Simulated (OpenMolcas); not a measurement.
# How methods differ on SnSiH4OF (SMILES [F][SnH][O][SiH3])

The species is SnSiH4OF (8 atoms), meant as a doublet with charge 0. SMILES: `[F][SnH][O][SiH3]`. The coordinates come from a PBE0-D4/def2-TZVP relaxation. This is one conformer, not always the lowest.

| atom | x (Å) | y (Å) | z (Å) |
| --- | --- | --- | --- |
| F | -1.6073 | 1.7317 | 1.0203 |
| Sn | -0.4207 | 1.8745 | -0.4935 |
| O | 0.2100 | 0.0393 | -0.6944 |
| Si | 0.7138 | -1.1827 | 0.2769 |
| H | -1.4357 | 2.1763 | -1.8771 |
| H | 1.7291 | -1.9821 | -0.4567 |
| H | -0.4272 | -2.0613 | 0.6436 |
| H | 1.3303 | -0.6529 | 1.5250 |

Each level gives the dipole moment (D). The values are calculated.

```
                             level             kind     program  value (D)  CPU time
  USVWN5/def2-SVP (core potential)              LDA  OpenMolcas       2.16      38 s
U-revPBE/def2-SVP (core potential)              GGA  OpenMolcas       2.26      65 s
   UBLYP/def2-SVP (core potential)              GGA  OpenMolcas       2.19      69 s
    UPBE/def2-SVP (core potential)              GGA  OpenMolcas       2.22      66 s
  UM06-L/def2-SVP (core potential)         meta-GGA  OpenMolcas       2.48      76 s
   UTPSS/def2-SVP (core potential)         meta-GGA  OpenMolcas       2.31      87 s
 UM06-2X/def2-SVP (core potential)  hybrid meta-GGA  OpenMolcas       2.83      75 s
   UPBE0/def2-SVP (core potential)    global hybrid  OpenMolcas       2.59      53 s
```

The values span 2.16 to 2.83 D. Magnitudes only. Times are those of the runs behind each value, whatever else they computed, on shared processors: orders of magnitude only.

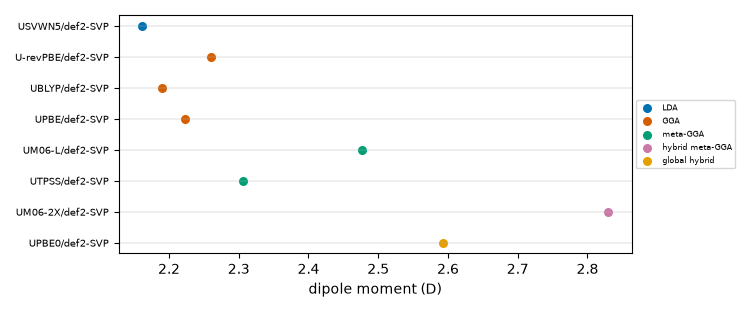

The values of the table, level by level.

Cost: 8 timed runs behind this (inputs of 8 atoms) took 39 to 87 s of wall time each (median 68 s), on one thread of Arm Neoverse V1. Launch command of the longest: `pymolcas mol.input > mol.log`. The hosts were shared with other jobs, which can slow a run.
